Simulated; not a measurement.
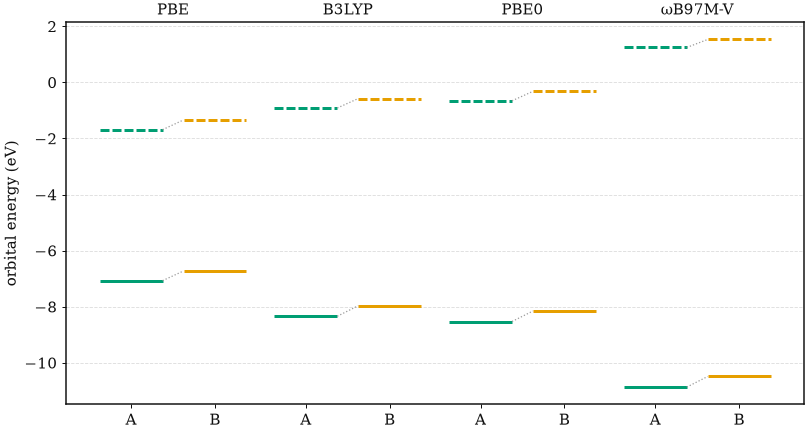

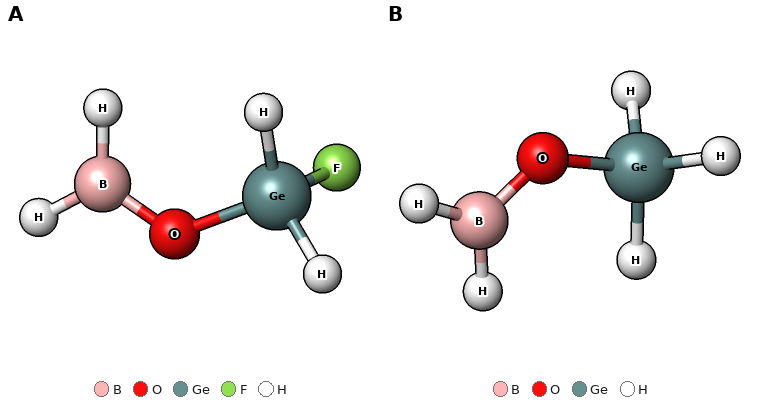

One change: A, BGeH₄OF (SMILES B[O][GeH2][F]), becomes B, BGeH₅O (SMILES B[O][GeH3]). F on Ge is replaced by H. HOMO (solid) and LUMO (dashed) computed in def2-TZVPP at PBE0-D4/def2-TZVP geometries, both minima by their frequencies, gas phase. Empty levels above zero depend strongly on the basis.

Q: What does the change do to HOMO and LUMO?

A: PBE: the HOMO rises by 0.35 eV, the LUMO rises by 0.35 eV, and the separation goes from 5.38 to 5.39 eV. B3LYP: the HOMO rises by 0.38 eV, the LUMO rises by 0.34 eV, and the separation goes from 7.43 to 7.39 eV. PBE0: the HOMO rises by 0.38 eV, the LUMO rises by 0.34 eV, and the separation goes from 7.87 to 7.83 eV. ωB97M-V: the HOMO rises by 0.38 eV, the LUMO rises by 0.29 eV, and the separation goes from 12.11 to 12.02 eV.

Q: Do the functionals agree on the effect?

A: They agree on the direction for both levels; the HOMO shift lies between 0.35 and 0.38 eV and the LUMO shift between 0.29 and 0.35 eV, while the separations themselves differ by up to 6.7 eV between functionals.

Note: one conformer of each flexible molecule.
